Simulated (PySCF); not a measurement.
## Excited-state calculation of C₄H₁₀GeOSi

The run: excited-state calculation of C₄H₁₀GeOSi. Method and program: TDDFT PBE0/def2-SVPD, vertical, gas phase, core orbitals frozen in the response (PySCF 2.14.0).

The geometry comes from this level: GFN2-xTB.

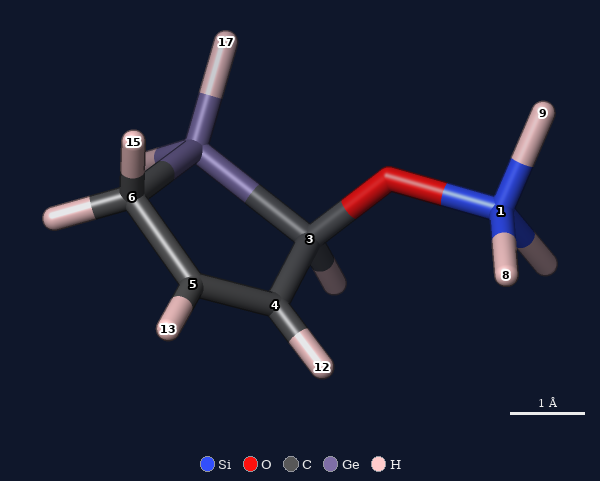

The input geometry (stick view, seen at a tilt; atoms are numbered from 1 in the order of the input). Sticks mark near contacts.

**The input**
```
{"job": {"kind": "uv", "xc": "PBE0", "basis": "def2-SVPD", "nstates": 6, "ntriplets": 2}, "charge": 0, "multiplicity": 1}
Si     2.667589    -0.929029    -0.254395
O      1.316752    -0.433284     0.487986
C      0.472902     0.650546     0.141081
C     -0.275092     0.364092    -1.127153
C     -1.548200     0.006375    -1.077259
C     -2.277458    -0.066846     0.230070
Ge    -0.970278     0.684431     1.521631
H      2.407516    -1.442482    -1.603859
H      3.077368    -1.963893     0.681115
H      3.620321     0.181475    -0.370053
H      1.080511     1.554971     0.030969
H      0.279180     0.402428    -2.053940
H     -2.100684    -0.244446    -1.973327
H     -3.215179     0.487858     0.173095
H     -2.535451    -1.104664     0.449966
H     -1.365824     2.047401     2.035733
H     -0.640973    -0.182901     2.698429
```

The first line tells a small driver script what to run in PySCF; the rest is the geometry in Å.

Run on 1 CPU thread, shared host.

Launched with:
```bash
OMP_NUM_THREADS=1 python <driver script> task.json out
```

**Log**
```
coarse grid: 64448 points
cycle   1  E = -2598.8736411076  dE =  2.051e-01  |g| = 7.555e-01  |ddm| = 6.769e+00
cycle   2  E = -2598.7011304256  dE =  1.725e-01  |g| = 1.200e+00  |ddm| = 2.665e+00
cycle   3  E = -2598.9740771053  dE = -2.729e-01  |g| = 1.519e-01  |ddm| = 1.744e+00
cycle   4  E = -2598.9780829518  dE = -4.006e-03  |g| = 4.655e-02  |ddm| = 3.197e-01
cycle   5  E = -2598.9784595703  dE = -3.766e-04  |g| = 1.481e-02  |ddm| = 1.231e-01
cycle   6  E = -2598.9785131563  dE = -5.359e-05  |g| = 5.169e-03  |ddm| = 3.474e-02
cycle   7  E = -2598.9785195190  dE = -6.363e-06  |g| = 9.172e-04  |ddm| = 1.044e-02
final grid: 134728 points
cycle   8  E = -2598.9784559806  dE =  9.024e-08  |g| = 1.274e-03  |ddm| = 1.227e-02
cycle   9  E = -2598.9784554215  dE =  5.591e-07  |g| = 1.942e-03  |ddm| = 6.133e-03
cycle  10  E = -2598.9784563980  dE = -9.765e-07  |g| = 2.141e-04  |ddm| = 3.613e-03
cycle  11  E = -2598.9784564102  dE = -1.217e-08  |g| = 2.857e-05  |ddm| = 4.498e-04
cycle  12  E = -2598.9784564103  dE = -1.864e-10  |g| = 5.260e-06  |ddm| = 7.101e-05
```

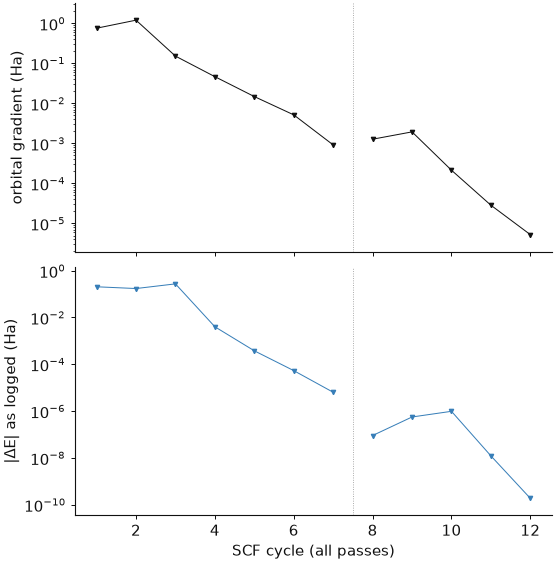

Convergence of the self-consistent field: orbital gradient and size of the energy change against the SCF cycle. The dotted line marks the change from a coarse to the final integration grid. The first 7 cycles use a coarse grid, the final grid takes over at cycle 8, and the field converges after 12 cycles in all.

```
converged SCF energy = -2598.9784564103

Static polarisability (au): isotropic 103.909, principal 86.629 103.875 121.222

Singlet excitations
state   eV       nm        f      main configurations
  1   5.9051    210.0   0.00407   H->L 0.73, H-1->L 0.24
  2   6.5426    189.5   0.03970   H-2->L 0.45, H-1->L 0.32, H->L 0.10
  3   6.5906    188.1   0.04930   H-2->L 0.52, H-1->L 0.26, H->L 0.12
  4   6.7429    183.9   0.03563   H->L+1 0.74, H-1->L 0.10
  5   6.9645    178.0   0.00766   H-1->L+1 0.38, H->L+2 0.30, H->L+3 0.19
  6   7.0635    175.5   0.05315   H-1->L+1 0.47, H->L+2 0.40

Triplet excitations (Tamm-Dancoff, eV): 4.3499 5.6987
```

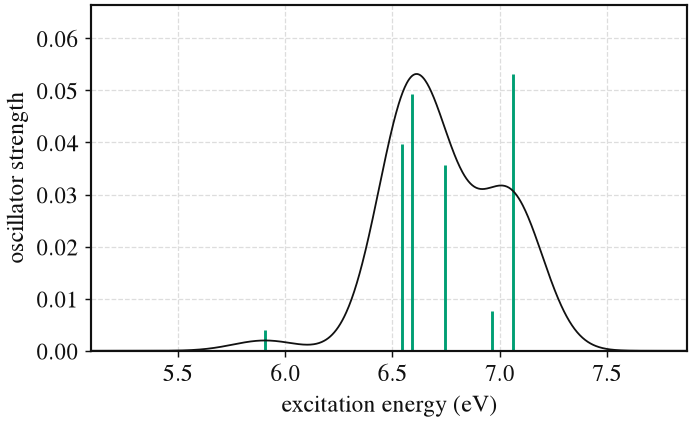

Computed excitations as sticks (degenerate states added up, dark ones marked on the axis), with a Gaussian envelope of 0.35 eV full width at half maximum, scaled to the tallest. Of the 6 states the lowest lies at 5.91 eV (f = 0.004); the strongest line is at 7.06 eV, or 176 nm (f = 0.053).

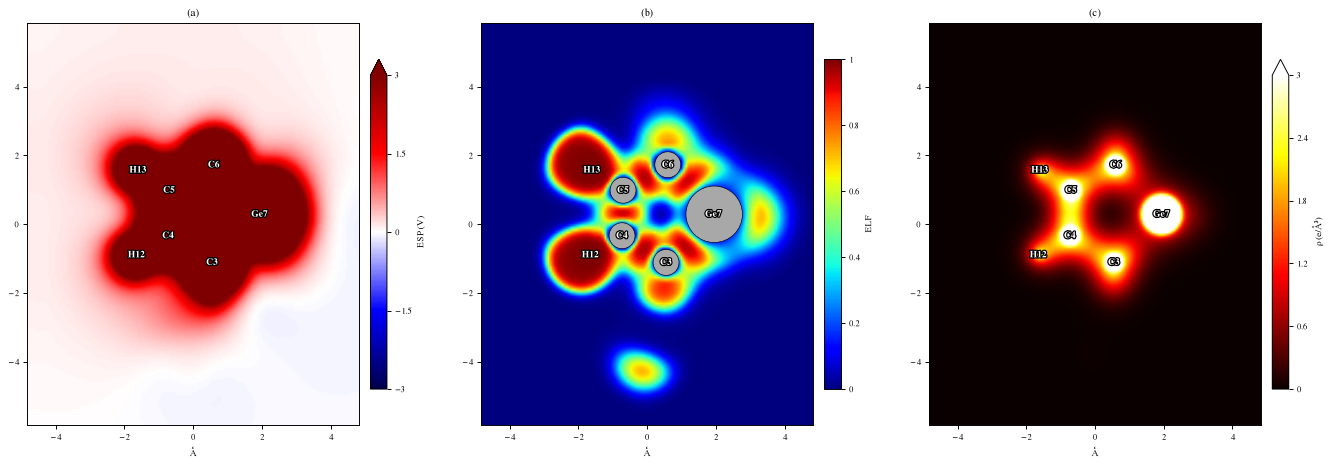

(a) electrostatic potential; (b) electron localisation function; (c) total electron density on the plane of atoms C5, C4 and H12. Grey discs, where drawn, cover atomic cores. Atoms in the plane: C, Ge and H. C–C (1.32 Å): ρ at the midpoint is about 2.3 e/Å³; the ELF peaks at about 0.95 between the atoms; a double or triple bond. C–Ge (1.99 Å): ρ is about 0.84 e/Å³ halfway; the ELF peaks at about 0.95 in the valence shell of C, 0.7 Å from its nucleus, and is about 0.70 at the midpoint. C–C (1.50 Å): ρ at the midpoint is about 1.7 e/Å³; the ELF peaks at about 0.95 between the atoms, which marks a shared electron pair. The potential has no marked negative region in this plane.

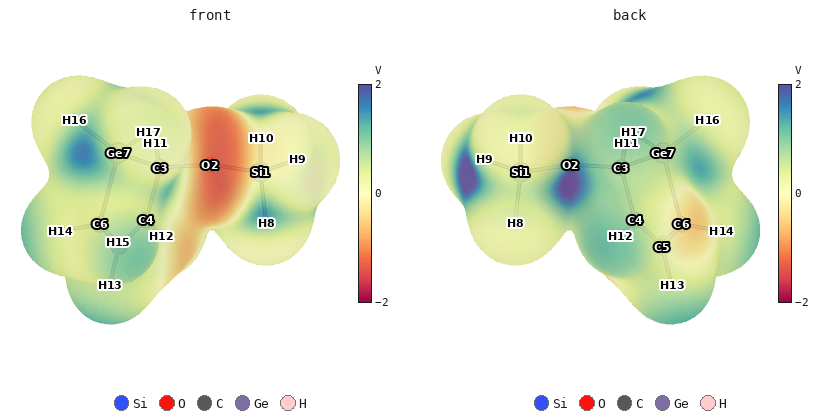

The electrostatic potential painted on the density surface at 0.004 e/bohr³, seen at a tilt and from behind; red is negative and blue positive. A positive charge is drawn to the negative regions and a negative charge to the positive ones. Its dipole moment is 1.14 D.

**Key numbers**

```json
{"quantity": "outcome", "value": "converged"}
{"quantity": "total energy", "value": "−2598.978456 hartree"}
{"quantity": "HOMO", "value": "−7.39 eV"}
{"quantity": "LUMO", "value": "−0.22 eV"}
{"quantity": "dipole moment", "value": "1.14 D"}
{"quantity": "mean polarisability", "value": "103.91 a.u."}
{"quantity": "lowest singlet excitation", "value": "5.91 eV"}
{"quantity": "wall time", "value": "61 s"}
{"quantity": "peak memory", "value": "0.97 GiB"}
```

Spin–orbit coupling is left out, which matters for the heavy atoms.

Hardware used: one thread of Arm Neoverse V1. The machine was shared with other jobs.
